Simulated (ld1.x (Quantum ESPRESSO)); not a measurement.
# Pseudopotential generation for La: TM, LDA (PW92)

Aim: build the potential from the settings below, then test how well it stands in for the atom: other configurations, scattering, ghost states and the plane-wave cutoff that it needs.

Program: ld1.x (Quantum ESPRESSO) 7.5. Reference atom: LDA (PW92), scalar-relativistic, spherical and spin-unpolarised. All values are calculated.

## 1. The design

Typed settings, in words:

| Quantity | Value |
| --- | --- |
| element | lanthanum (La, Z = 57) |
| type | norm-conserving Troullier–Martins (Kleinman–Bylander form) |
| frozen core | [Xe] |
| valence charge | 3 |
| reference configuration | 4f0 5d1 6s1.5 6p0.5 |
| partial waves | 6s (bound): rc 3.55 bohr; 6p (bound): rc 3.25 bohr; 5d (bound): rc 2.25 bohr; 4f (bound, empty): rc 1.20 bohr |
| local potential | all-electron potential smoothed inside 1.45 bohr (lloc = -1) |
| core correction | a·sin(br)/r model core inside 1.05 bohr |

The nodes and maxima of the atom's own shells, from an earlier all-electron run, set the scale for the radii.

All-electron outer shells of the reference configuration (LDA (PW92), scalar-relativistic, ld1.x):

| shell | level (eV) | outermost node (bohr) | outermost maximum (bohr) |
| --- | --- | --- | --- |
| 5s | -39.64 | 0.77 | 1.41 |
| 5p | -23.04 | 0.83 | 1.58 |
| 4f | -5.15 | – | 0.75 |
| 6s | -4.14 | 1.86 | 3.74 |
| 5d | -3.66 | 0.95 | 2.21 |
| 6p | -1.69 | 2.20 | 4.93 |

## 2. Generating the potential

La.in

```
 &input
   title='La', zed=57., rel=1, dft='PW', iswitch=3,
   config='[Xe] 4f0 5d1 6s1.5 6p0.5',
   nld=4, rlderiv=3.85, eminld=-2.0, emaxld=5.0, deld=0.02
 /
 &inputp
   pseudotype=2, tm=.true., lloc=-1, rcloc=1.45,
   nlcc=.true., rcore=1.05,
   file_pseudopw='La.UPF', file_wfcaegen='ae.wfc', file_wfcncgen='nc.wfc', file_beta='beta', file_chi='chi'
 /
4
6S  1  0   1.50   0.00  3.55  3.55  0.0
6P  2  1   0.50   0.00  3.25  3.25  0.0
5D  3  2   1.00   0.00  2.25  2.25  0.0
4F  4  3   0.00   0.00  1.20  1.20  0.0
 &test
   configts(1)='4f0 5d1 6s1.5 6p0.5'
 /
```

Started as:

```bash
$ ld1.x < La.in > La.out
```

Output in La.out (without the banner and most projector matrices):

```text
     Program LD1 v.7.5
     --------------------------- All-electron run ----------------------------

     La
     scalar relativistic calculation

     atomic number is 57.00
     dft =PW   lsd =0 sic =0 latt =0  beta=0.20 tr2=1.0E-14
     Exchange-correlation= PW
                           (   1   4   0   0   0   0   0)
     mesh =1253 r(mesh) = 100.17801 a.u. xmin = -7.00 dx = 0.01250
     1 Ry =  13.60569312 eV, c = 137.03599908

     n l     nl                  e(Ry)          e(Ha)          e(eV)
     1 0     1S 1( 2.00)     -2845.3351     -1422.6675    -38712.7556
     2 0     2S 1( 2.00)      -453.0647      -226.5324     -6164.2598
     2 1     2P 1( 6.00)      -406.2732      -203.1366     -5527.6288
     3 0     3S 1( 2.00)       -96.9052       -48.4526     -1318.4625
     3 1     3P 1( 6.00)       -81.9622       -40.9811     -1115.1520
     4 0     4S 1( 2.00)       -19.5769        -9.7885      -266.3578
     4 1     4P 1( 6.00)       -14.7131        -7.3565      -200.1819
     3 2     3D 1(10.00)       -60.4351       -30.2176      -822.2618
     5 0     5S 1( 2.00)        -2.9134        -1.4567       -39.6383
     5 1     5P 1( 6.00)        -1.6931        -0.8465       -23.0354
     4 2     4D 1(10.00)        -7.6737        -3.8368      -104.4057
     4 3     4F 1( 0.00)        -0.3787        -0.1894        -5.1527
     5 2     5D 1( 1.00)        -0.2690        -0.1345        -3.6601
     6 0     6S 1( 1.50)        -0.3044        -0.1522        -4.1415
     6 1     6P 1( 0.50)        -0.1239        -0.0620        -1.6859

     final scf error:  9.2E-15 reached in  33 iterations

     Etot =  -16973.654858 Ry,   -8486.827429 Ha, -230938.339176 eV

     Ekin =   17950.472620 Ry,    8975.236310 Ha,  244228.621875 eV
     Encl =  -41087.661656 Ry,  -20543.830828 Ha, -559026.115631 eV
     Eh   =    6556.772247 Ry,    3278.386124 Ha,   89209.431072 eV
     Exc  =    -393.238069 Ry,    -196.619035 Ha,   -5350.276492 eV

     normalization and overlap integrals

     s(1S/1S) =  1.000000  <r> =   0.0251  <r2> =    0.0009  r(max) =   0.0161
     s(2S/2S) =  1.000000  <r> =   0.1075  <r2> =    0.0136  r(max) =   0.0914
     s(2P/2P) =  1.000000  <r> =   0.0943  <r2> =    0.0108  r(max) =   0.0729
     s(3S/3S) =  1.000000  <r> =   0.2856  <r2> =    0.0932  r(max) =   0.2610
     s(3P/3P) =  1.000000  <r> =   0.2835  <r2> =    0.0932  r(max) =   0.2546
     s(4S/4S) =  1.000000  <r> =   0.6546  <r2> =    0.4835  r(max) =   0.6108
     s(4P/4P) =  1.000000  <r> =   0.6936  <r2> =    0.5470  r(max) =   0.6341
     s(3D/3D) =  1.000000  <r> =   0.2601  <r2> =    0.0798  r(max) =   0.2111
     s(5S/5S) =  1.000000  <r> =   1.5533  <r2> =    2.7116  r(max) =   1.4112
     s(5P/5P) =  1.000000  <r> =   1.8020  <r2> =    3.6819  r(max) =   1.5792
     s(4D/4D) =  1.000000  <r> =   0.7681  <r2> =    0.6844  r(max) =   0.6750
     s(4F/4F) =  1.000000  <r> =   1.1730  <r2> =    1.8423  r(max) =   0.7460
     s(5D/5D) =  1.000000  <r> =   2.9489  <r2> =   10.4271  r(max) =   2.2132
     s(6S/6S) =  1.000000  <r> =   4.3340  <r2> =   21.2534  r(max) =   3.7414
     s(6P/6P) =  1.000000  <r> =   5.8345  <r2> =   38.8483  r(max) =   4.9256

     ------------------------ End of All-electron run ------------------------

     --------------------- Generating NC pseudopotential ---------------------

      Generating local potential from pseudized AE potential:
      Matching radius rcloc =   1.4500

      Local pseudo, rcloc= 1.465 Estimated cut-off energy=    11.48 Ry

      Computing core charge for nlcc:

       r > 1.06 : true rho core
       r < 1.06 : rho core = a sin(br)/r    a=  19.06  b=   2.36

      Integrated core pseudo-charge :  18.21

      Wfc   6S  rcut= 3.515  Using Troullier-Martins method

      Wfc   6P  rcut= 3.261  Using Troullier-Martins method

      Wfc   5D  rcut= 2.241  Using Troullier-Martins method

      Wfc   4F  rcut= 1.200  Using Troullier-Martins method

     ------------------- End of pseudopotential generation -------------------

     [... the all-electron block is printed once more ...]


     Computing logarithmic derivative in   3.86020
     Computing logarithmic derivative in   3.86020
     Computing the partial wave expansion
     R is outside the sphere for l=    0 j= 0.00
     R is outside the sphere for l=    1 j= 0.00
     R is outside the sphere for l=    2 j= 0.00
     R is outside the sphere for l=    3 j= 0.00

     ---------------------- Testing the pseudopotential ----------------------

     La
     scalar relativistic calculation

     atomic number is 57.00   valence charge is  3.00
     dft =PW   lsd =0 sic =0 latt =0  beta=0.20 tr2=1.0E-14
     mesh =1253 r(mesh) = 100.17801 xmin = -7.00 dx = 0.01250

     n l     nl             e AE (Ry)        e PS (Ry)    De AE-PS (Ry)
     4 3     4F   1( 0.00)       -0.37871       -0.37865       -0.00006
     3 2     5D   1( 1.00)       -0.26901       -0.26901       -0.00000
     1 0     6S   1( 1.50)       -0.30440       -0.30440        0.00000
     2 1     6P   1( 0.50)       -0.12391       -0.12391       -0.00000

     eps = 6.3E-18  iter =  4

     Etot =  -16973.654858 Ry,   -8486.827429 Ha, -230938.339176 eV
     Etotps =   -29.534032 Ry,     -14.767016 Ha,    -401.830976 eV

     Ekin =       1.818256 Ry,       0.909128 Ha,      24.738634 eV
     Encl =      -5.929917 Ry,      -2.964959 Ha,     -80.680635 eV
     Ehrt =       1.972599 Ry,       0.986300 Ha,      26.838582 eV
     Ecxc =     -28.282050 Ry,     -14.141025 Ha,    -384.796893 eV
     (Ecc =     -26.921103 Ry,     -13.460552 Ha,    -366.280272 eV)
     Epseu=       0.887080 Ry,       0.443540 Ha,      12.069336 eV

     ---------------------- End of pseudopotential test ----------------------
```

Run time: 2 s. Hardware: 1 thread of Neoverse-V2, shared host. (Generation and the later configuration tests together.)

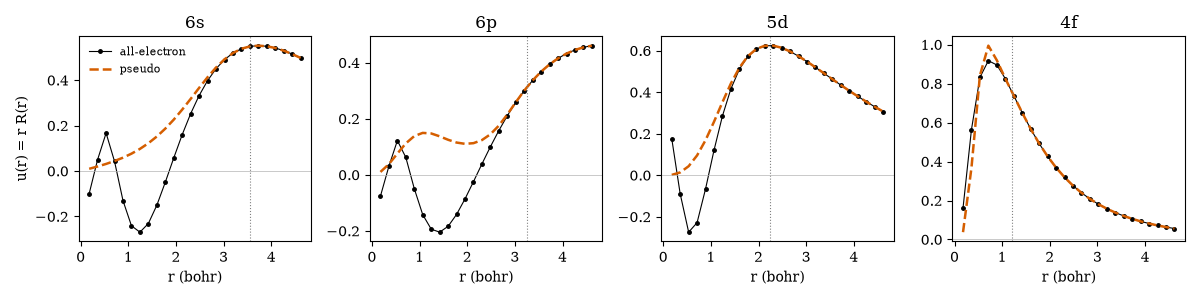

All-electron and pseudo partial waves (6s, 6p, 5d, 4f), with the matching radii dotted. The curves join 26 sampled radii, too few to resolve the innermost nodes.

(Continued in part 2 of 2.)
